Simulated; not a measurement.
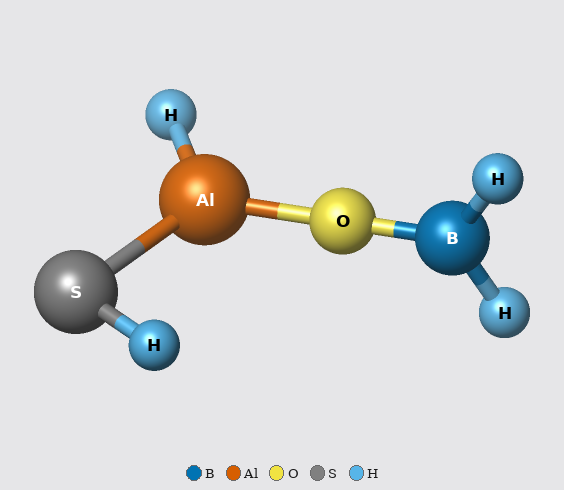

The geometry was computed by an optimisation with PBE0-D4/def2-TZVP. No frequency run is at hand to confirm it as a minimum. Properties computed with RKS PBE0-D4/def2-TZVPP.

**Give the dispersion correction at this level.**

−12.1 kJ/mol.

**What is the HOMO energy (Kohn–Sham orbital)?**

−7.84 eV.

**Estimate the LUMO energy (Kohn–Sham orbital).**

−0.86 eV.

Time and hardware: the PBE0-D4/def2-TZVPP run behind this (8 atoms in its input) needed 4.9 s of wall time on 2 threads of Arm Neoverse V1. The host was shared, so the time is rough. The program was a development build.
